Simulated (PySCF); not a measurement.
# CH9BN2Si: runs on many settings

Aim: see how CH9BN2Si (`BN[Si@H](C)N`) answers to the choice of functional, basis, grid and SCF options.

Programs: PySCF 2.14.0, with density-fitted response routines of our own. Each step states its level of theory. These are calculated values for one molecule, in the gas phase or a continuum, unless marked as measured. Atoms are numbered from 0 throughout.

### Step 1. The molecule as given

14 atoms, charge 0, multiplicity 1; geometry from: GFN2-xTB.

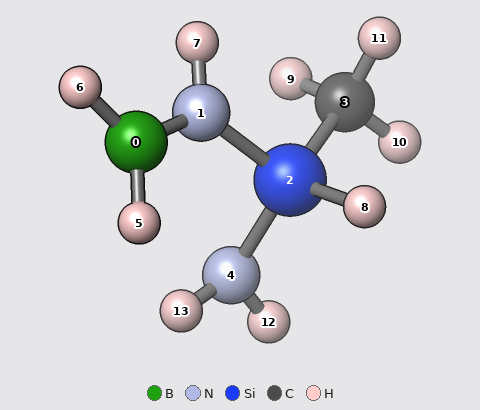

As it starts; boron green, nitrogen light blue, silicon blue, carbon dark grey, hydrogen pink, atoms numbered.

### Step 2. Nuclear shieldings: PBE0/pcSseg-1

Job settings and geometry (Å):

```
{"job": {"kind": "nmr", "xc": "PBE0", "basis": "pcSseg-1"}, "charge": 0, "multiplicity": 1}
B      1.947244    -1.079383    -0.928049
N      0.729606    -1.002194    -0.263538
Si    -0.040983     0.392013     0.458756
C     -1.773913    -0.112061     1.033320
N     -0.223021     1.553525    -0.801638
H      2.584948    -0.101715    -1.038046
H      2.319779    -2.103820    -1.362190
H      0.206119    -1.860221    -0.177849
H      0.779996     0.815017     1.610424
H     -2.381935    -0.475194     0.210393
H     -2.290281     0.734325     1.472893
H     -1.732567    -0.891382     1.787659
H     -0.691409     2.425166    -0.614566
H      0.565738     1.705453    -1.409733
```

Level: GIAO PBE0/pcSseg-1 NMR shielding, non-relativistic, gas phase.

Launch:

```
$ OMP_NUM_THREADS=1 python probes_run.py task.json out
```

The driver reads the jobs from task.json and runs them one after another.

Log:

```text
coarse grid: 11504 points
cycle   1  E = -466.9870955838  dE =  2.701e-01  |g| = 5.881e-01  |ddm| = 3.157e+00
cycle   2  E = -466.9460064415  dE =  4.109e-02  |g| = 7.367e-01  |ddm| = 1.058e+00
cycle   3  E = -467.0646886155  dE = -1.187e-01  |g| = 7.714e-02  |ddm| = 6.549e-01
cycle   4  E = -467.0660210722  dE = -1.332e-03  |g| = 2.540e-02  |ddm| = 7.608e-02
cycle   5  E = -467.0661623957  dE = -1.413e-04  |g| = 7.678e-03  |ddm| = 2.148e-02
cycle   6  E = -467.0661750548  dE = -1.266e-05  |g| = 2.179e-03  |ddm| = 7.601e-03
cycle   7  E = -467.0661760338  dE = -9.790e-07  |g| = 5.747e-04  |ddm| = 1.972e-03
final grid: 104680 points
cycle   8  E = -467.0879304812  dE = -2.514e-05  |g| = 8.258e-03  |ddm| = 1.796e-02
cycle   9  E = -467.0879202029  dE =  1.028e-05  |g| = 1.089e-02  |ddm| = 1.446e-02
cycle  10  E = -467.0879458308  dE = -2.563e-05  |g| = 9.952e-04  |ddm| = 8.050e-03
cycle  11  E = -467.0879460620  dE = -2.312e-07  |g| = 2.278e-04  |ddm| = 7.745e-04
cycle  12  E = -467.0879460726  dE = -1.055e-08  |g| = 7.114e-05  |ddm| = 2.106e-04
cycle  13  E = -467.0879460737  dE = -1.115e-09  |g| = 2.132e-05  |ddm| = 7.043e-05
cycle  14  E = -467.0879460738  dE = -8.254e-11  |g| = 6.588e-06  |ddm| = 2.220e-05
converged SCF energy = -467.0879460738

GIAO shielding tensors (ppm)
atom      isotropic    diamagn.    paramagn.     s11        s22        s33       span
  0 B       58.425     195.661    -137.235     19.148     31.590    124.538    105.390
  1 N      123.247     325.283    -202.036     -5.174    142.090    232.825    237.998
  2 Si     367.527     880.630    -513.103    336.493    371.541    394.547     58.054
  3 C      187.116     255.534     -68.418    180.351    184.937    196.062     15.711
  4 N      244.362     318.340     -73.978    208.050    254.865    270.172     62.122
  5 H       26.678      31.473      -4.796     23.496     26.507     30.030      6.535
  6 H       26.484      29.707      -3.223     24.552     26.567     28.332      3.780
  7 H       26.620      32.989      -6.369     21.842     27.708     30.308      8.466
  8 H       26.158      30.078      -3.920     23.351     23.735     31.389      8.039
  9 H       31.481      31.776      -0.295     27.674     28.826     37.942     10.268
 10 H       31.567      30.311       1.256     27.365     29.063     38.274     10.909
 11 H       31.730      31.072       0.658     27.621     28.776     38.792     11.172
 12 H       31.511      31.026       0.485     24.303     27.314     42.916     18.613
 13 H       30.951      32.120      -1.169     23.399     27.583     41.871     18.472
```

Run time: 13 s. Hardware: 1 thread of AMD EPYC 7B13, shared host; peak memory 0.79 GiB.

The references, computed at this level on geometries of the same kind, shield at (ppm): 1H TMS 31.72, 13C TMS 186.9, 29Si TMS 349.2, 15N NH3 267.7, 11B BF3·OEt2 100.1. Their shielding less the atom's gives the shift. The references are single molecules in the gas phase, so shifts against H2O, NH3, PH3, H3PO4 or CFCl3 are not on the usual liquid scales and can be off by tens of ppm. Atoms listed in one row are averaged.

| atoms | environment | σ (ppm) | δ (ppm) | δ scaled to CDCl3 |
| --- | --- | --- | --- | --- |
| C3 | methyl carbon bonded to Si | 187.1 | -0.2 | -2.1 |
| H8 | hydrogen on a silicon bonded to C, 2 N | 26.16 | 5.56 | – |
| H5, H6 | hydrogen on a boron bonded to N | 26.58 | 5.14 | – |
| H7 | hydrogen on a nitrogen bonded to B, Si | 26.62 | 5.10 | – |
| H12, H13 | hydrogen on a nitrogen bonded to Si | 31.23 | 0.49 | – |
| H9, H10, H11 | hydrogen on a methyl carbon bonded to Si | 31.59 | 0.12 | 0.22 |
| B0 | boron bonded to N, 2 H | 58.4 | 41.6 | – |
| N1 | nitrogen bonded to B, Si, H | 123.2 | 144.5 | – |
| N4 | nitrogen bonded to Si, 2 H | 244.4 | 23.4 | – |
| Si2 | silicon bonded to C, 2 N, H | 367.5 | -18.4 | – |

The scaled column applies a straight-line fit of computed shieldings to shifts measured in CDCl3 (root-mean-square error 0.16 ppm for H, 1.9 ppm for C).

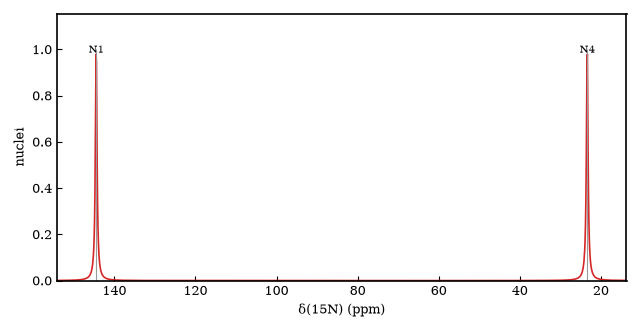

15N lines at the computed shifts, without couplings. Lines are broadened to a width of 0.48 ppm (Lorentzian).

The run also stored atomic charges by several schemes (e):

| atoms | Mulliken | IAO | Hirshfeld | ESP fit |
| --- | --- | --- | --- | --- |
| B0 | 0.14 | -0.01 | 0.10 | 0.27 |
| N1 | -0.65 | -0.64 | -0.25 | -0.63 |
| Si2 | 0.97 | 1.17 | 0.44 | 0.94 |
| C3 | -0.66 | -0.74 | -0.22 | -0.66 |
| N4 | -0.63 | -0.85 | -0.32 | -1.04 |

IAO charges:

B0 -0.01; N1 -0.64; Si2 1.17; C3 -0.74; N4 -0.85; H5 -0.01; H6 0.00; H7 0.27; H8 -0.18; H9 0.16; H10 0.16; H11 0.15; H12 0.26; H13 0.27

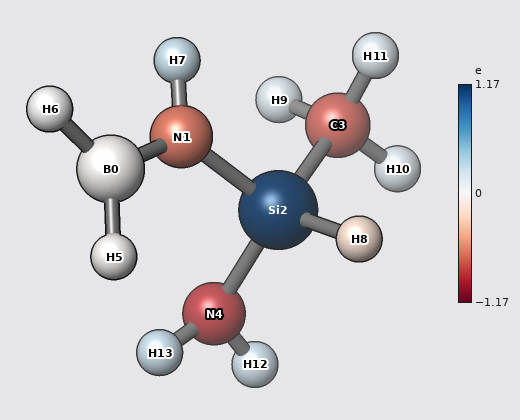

IAO charges, as colours on the atoms.

Mayer bond orders: B0–N1 1.36, N1–Si2 0.88, Si2–C3 0.94, Si2–N4 1.06.

### Step 3. Excited states and response: PBE0/def2-SVPD

The job, as its differences from that of step 2:

```diff
@@ -1,2 +1,2 @@
-{"job": {"kind": "nmr", "xc": "PBE0", "basis": "pcSseg-1"}, "charge": 0, "multiplicity": 1}
+{"job": {"kind": "uv", "xc": "PBE0", "basis": "def2-SVPD", "nstates": 6, "ntriplets": 2}, "charge": 0, "multiplicity": 1}
 B      1.947244    -1.079383    -0.928049
```

Level: TDDFT PBE0/def2-SVPD, vertical, gas phase, core orbitals frozen in the response.

Log:

```text
coarse grid: 11504 points
cycle   1  E = -466.7850229518  dE =  2.320e-01  |g| = 5.646e-01  |ddm| = 5.152e+00
cycle   2  E = -466.7398621829  dE =  4.516e-02  |g| = 7.213e-01  |ddm| = 2.243e+00
cycle   3  E = -466.8592603978  dE = -1.194e-01  |g| = 7.838e-02  |ddm| = 1.378e+00
cycle   4  E = -466.8607229709  dE = -1.463e-03  |g| = 2.470e-02  |ddm| = 1.670e-01
cycle   5  E = -466.8608672123  dE = -1.442e-04  |g| = 6.839e-03  |ddm| = 3.644e-02
cycle   6  E = -466.8608780034  dE = -1.079e-05  |g| = 2.098e-03  |ddm| = 1.162e-02
cycle   7  E = -466.8608789508  dE = -9.473e-07  |g| = 5.897e-04  |ddm| = 4.104e-03
final grid: 104680 points
cycle   8  E = -466.9127333852  dE = -2.386e-05  |g| = 8.051e-03  |ddm| = 9.018e-02
cycle   9  E = -466.9127220005  dE =  1.138e-05  |g| = 1.084e-02  |ddm| = 2.615e-02
cycle  10  E = -466.9127486846  dE = -2.668e-05  |g| = 9.634e-04  |ddm| = 1.643e-02
cycle  11  E = -466.9127489157  dE = -2.311e-07  |g| = 1.709e-04  |ddm| = 1.334e-03
cycle  12  E = -466.9127489219  dE = -6.267e-09  |g| = 6.877e-05  |ddm| = 3.279e-04
cycle  13  E = -466.9127489231  dE = -1.142e-09  |g| = 1.940e-05  |ddm| = 1.419e-04
cycle  14  E = -466.9127489232  dE = -8.095e-11  |g| = 6.066e-06  |ddm| = 3.979e-05
converged SCF energy = -466.9127489232

Static polarisability (au): isotropic 68.806, principal 59.846 66.410 80.163

Singlet excitations
state   eV       nm        f      main configurations
  1   6.2544    198.2   0.00086   H->L 0.97
  2   6.6690    185.9   0.02906   H->L+1 0.82, H->L+3 0.10
  3   6.9026    179.6   0.00026   H-2->L 0.94
  4   7.2102    172.0   0.01515   H->L+2 0.84
  5   7.3893    167.8   0.06441   H->L+3 0.72, H->L+1 0.11, H-1->L 0.10
  6   7.4333    166.8   0.15193   H-1->L 0.82, H->L+3 0.11

Triplet excitations (Tamm-Dancoff, eV): 5.8216 6.0872
```

It took 17 s on 1 thread of AMD EPYC 7B13, shared host; peak memory 0.68 GiB.

Frontier orbitals and where they lie:

| orbital | eV | atoms |
| --- | --- | --- |
| HOMO−3 | -9.38 | C3 32 %, Si2 19 %, N4 12 % |
| HOMO−2 | -8.79 | B0 34 %, H6 21 %, H5 16 % |
| HOMO−1 | -8.47 | N1 54 %, B0 14 %, Si2 9 % |
| HOMO | -7.43 | N4 60 %, Si2 13 %, H8 9 % |
| LUMO | -0.08 | B0 47 %, N1 20 %, H5 12 % |
| LUMO+1 | 0.51 | Si2 20 %, B0 17 %, C3 12 % |
| LUMO+2 | 0.97 | B0 26 %, Si2 15 %, H7 10 % |

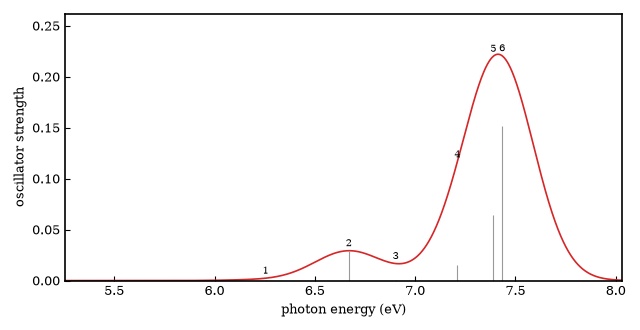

Absorption spectrum from the 6 singlet states computed; above the last one it falls off for lack of states. Lines are broadened to a width of 0.40 eV (Gaussian).

Further results of this job:

| property | computed |
| --- | --- |
| dipole moment (D) | 1.70 |
| polarisability (Å³) | 10.20 |
| HOMO–LUMO gap (eV) | 7.35 |
| −ε(HOMO) (eV) | 7.43 |

### Step 4. Shielding tensors: revPBE/aug-pcSseg-1 in dichloromethane

The job, as its differences from that of step 3:

```diff
@@ -1,2 +1,2 @@
-{"job": {"kind": "uv", "xc": "PBE0", "basis": "def2-SVPD", "nstates": 6, "ntriplets": 2}, "charge": 0, "multiplicity": 1}
+{"job": {"kind": "nmr", "xc": "revPBE", "basis": "aug-pcSseg-1", "solvent": "dichloromethane", "pop": true, "grid": 4}, "charge": 0, "multiplicity": 1}
 B      1.947244    -1.079383    -0.928049
```

Method: GIAO revPBE/aug-pcSseg-1 NMR shielding, non-relativistic, IEF-PCM dichloromethane.

Log:

```text
coarse grid: 11504 points
cycle   1  E = -467.1612751388  dE =  2.216e-01  |g| = 7.680e-01  |ddm| = 4.864e+00
cycle   2  E = -466.8757019046  dE =  2.856e-01  |g| = 1.324e+00  |ddm| = 2.529e+00
cycle   3  E = -467.2926927975  dE = -4.170e-01  |g| = 1.818e-01  |ddm| = 1.982e+00
cycle   4  E = -467.3007976202  dE = -8.105e-03  |g| = 4.915e-02  |ddm| = 2.755e-01
cycle   5  E = -467.3013090978  dE = -5.115e-04  |g| = 2.086e-02  |ddm| = 8.430e-02
cycle   6  E = -467.3014028004  dE = -9.370e-05  |g| = 6.710e-03  |ddm| = 3.214e-02
cycle   7  E = -467.3014121167  dE = -9.316e-06  |g| = 2.199e-03  |ddm| = 1.028e-02
final grid: 282760 points
cycle   8  E = -467.3256730044  dE = -4.296e-05  |g| = 1.328e-02  |ddm| = 1.498e-01
cycle   9  E = -467.3255893696  dE =  8.363e-05  |g| = 2.319e-02  |ddm| = 4.128e-02
cycle  10  E = -467.3257122207  dE = -1.229e-04  |g| = 3.026e-03  |ddm| = 2.740e-02
cycle  11  E = -467.3257143152  dE = -2.094e-06  |g| = 6.920e-04  |ddm| = 3.545e-03
cycle  12  E = -467.3257144186  dE = -1.034e-07  |g| = 1.718e-04  |ddm| = 1.015e-03
cycle  13  E = -467.3257144257  dE = -7.053e-09  |g| = 4.864e-05  |ddm| = 2.702e-04
cycle  14  E = -467.3257144261  dE = -4.251e-10  |g| = 1.903e-05  |ddm| = 7.593e-05
converged SCF energy = -467.3257144261

GIAO shielding tensors (ppm)
atom      isotropic    diamagn.    paramagn.     s11        s22        s33       span
  0 B       57.203     200.774    -143.570     17.955     32.233    121.423    103.468
  1 N      110.298     329.504    -219.206    -22.276    124.762    228.409    250.684
  2 Si     356.331     874.514    -518.183    322.123    359.263    387.607     65.484
  3 C      183.618     284.837    -101.218    176.341    181.220    193.294     16.953
  4 N      237.023     314.803     -77.780    203.685    248.225    259.159     55.474
  5 H       26.644      33.032      -6.389     23.296     26.694     29.940      6.644
  6 H       26.495      29.606      -3.111     24.365     26.872     28.249      3.884
  7 H       25.779      38.990     -13.211     21.590     27.287     28.459      6.869
  8 H       25.844      24.305       1.539     23.005     23.523     31.004      7.999
  9 H       31.570      35.786      -4.216     28.226     29.107     37.377      9.151
 10 H       31.513      33.146      -1.633     27.622     29.178     37.738     10.116
 11 H       31.622      34.655      -3.033     27.764     28.786     38.316     10.552
 12 H       30.962      33.437      -2.475     24.216     26.766     41.904     17.688
 13 H       30.736      33.444      -2.708     23.696     27.369     41.144     17.448
```

Wall time 42 s (1 thread of AMD EPYC 7B13, shared host); peak memory 0.76 GiB.

In short: σ C3 183.6, B0 57.2, N1 110.3, N4 237.0, H7 25.78, H8 25.84 ppm.

### Step 5. TDDFT and polarisability: revPBE/def2-SVPD

The job, as its differences from that of step 4:

```diff
@@ -1,2 +1,2 @@
-{"job": {"kind": "nmr", "xc": "revPBE", "basis": "aug-pcSseg-1", "solvent": "dichloromethane", "pop": true, "grid": 4}, "charge": 0, "multiplicity": 1}
+{"job": {"kind": "uv", "xc": "revPBE", "basis": "def2-SVPD", "nstates": 25, "ntriplets": 5, "tda": true}, "charge": 0, "multiplicity": 1}
 B      1.947244    -1.079383    -0.928049
```

With the program's defaults for keys left out, this is: TDA revPBE/def2-SVPD, vertical, gas phase, core orbitals frozen in the response.

Log:

```text
coarse grid: 11504 points
cycle   1  E = -466.9299217095  dE =  1.939e-01  |g| = 7.339e-01  |ddm| = 5.490e+00
cycle   2  E = -466.6556866234  dE =  2.742e-01  |g| = 1.281e+00  |ddm| = 4.021e+00
cycle   3  E = -467.0547702346  dE = -3.991e-01  |g| = 1.745e-01  |ddm| = 3.140e+00
cycle   4  E = -467.0628971582  dE = -8.127e-03  |g| = 4.943e-02  |ddm| = 3.669e-01
cycle   5  E = -467.0634348229  dE = -5.377e-04  |g| = 2.027e-02  |ddm| = 8.576e-02
cycle   6  E = -467.0635307215  dE = -9.590e-05  |g| = 6.684e-03  |ddm| = 3.663e-02
cycle   7  E = -467.0635407834  dE = -1.006e-05  |g| = 1.945e-03  |ddm| = 1.164e-02
cycle   8  E = -467.0635417669  dE = -9.835e-07  |g| = 3.419e-04  |ddm| = 3.136e-03
final grid: 104680 points
cycle   9  E = -467.1278462219  dE = -3.091e-05  |g| = 1.267e-02  |ddm| = 1.505e-01
cycle  10  E = -467.1277681368  dE =  7.809e-05  |g| = 2.226e-02  |ddm| = 5.714e-02
cycle  11  E = -467.1278836034  dE = -1.155e-04  |g| = 2.673e-03  |ddm| = 4.134e-02
cycle  12  E = -467.1278855089  dE = -1.906e-06  |g| = 4.606e-04  |ddm| = 4.245e-03
cycle  13  E = -467.1278855566  dE = -4.767e-08  |g| = 1.889e-04  |ddm| = 9.392e-04
cycle  14  E = -467.1278855649  dE = -8.247e-09  |g| = 4.130e-05  |ddm| = 2.866e-04
cycle  15  E = -467.1278855652  dE = -3.746e-10  |g| = 1.438e-05  |ddm| = 8.783e-05
converged SCF energy = -467.1278855652

Static polarisability (au): isotropic 71.554, principal 61.908 68.996 83.757

Singlet excitations
state   eV       nm        f      main configurations
  1   5.0422    245.9   0.00085   H->L 1.00
  2   5.9006    210.1   0.02037   H->L+1 0.98
  3   6.2979    196.9   0.00916   H->L+2 0.90, H->L+3 0.09
  4   6.4749    191.5   0.02212   H->L+3 0.87, H->L+2 0.08
  5   6.5654    188.8   0.00051   H-2->L 0.92
  6   6.8269    181.6   0.07396   H-1->L 0.44, H-3->L 0.35, H-1->L+1 0.12
  7   6.9966    177.2   0.01331   H-1->L+1 0.81, H-3->L 0.16
  8   7.0737    175.3   0.00351   H->L+4 0.89, H->L+5 0.10
  9   7.2020    172.2   0.00541   H-2->L+1 0.91
 10   7.2910    170.1   0.08519   H->L+5 0.80
 11   7.3209    169.4   0.12411   H-3->L 0.35, H-1->L 0.25, H-1->L+3 0.09
 12   7.4814    165.7   0.03468   H-1->L+2 0.68, H-1->L+3 0.28
 13   7.5582    164.0   0.02875   H-1->L+3 0.58, H-1->L+2 0.21
 14   7.6612    161.8   0.01746   H->L+6 0.93
 15   7.6733    161.6   0.00220   H-2->L+2 0.97
 16   7.7582    159.8   0.03311   H-2->L+3 0.94
 17   7.8467    158.0   0.02307   H-3->L+1 0.95
 18   7.8916    157.1   0.01148   H->L+7 0.98
 19   8.0596    153.8   0.01529   H->L+8 0.95
 20   8.1296    152.5   0.04706   H-4->L 0.69, H-1->L+4 0.14
 21   8.2222    150.8   0.01293   H->L+9 0.93
 22   8.2669    150.0   0.00960   H-1->L+4 0.71, H-3->L+2 0.18
 23   8.2947    149.5   0.00725   H-1->L+5 0.61, H-3->L+2 0.29
 24   8.3206    149.0   0.04089   H-3->L+2 0.44, H-1->L+5 0.32
 25   8.4523    146.7   0.06448   H-3->L+3 0.84

Triplet excitations (Tamm-Dancoff, eV): 5.0057 5.4943 5.6966 5.9603 6.1714
```

Wall time 23 s (1 thread of AMD EPYC 7B13, shared host); peak memory 0.54 GiB.

This run: HOMO -5.98 eV, LUMO -0.95 eV; lowest singlet 5.04 eV.

(Part 1 of 2 ends here.)
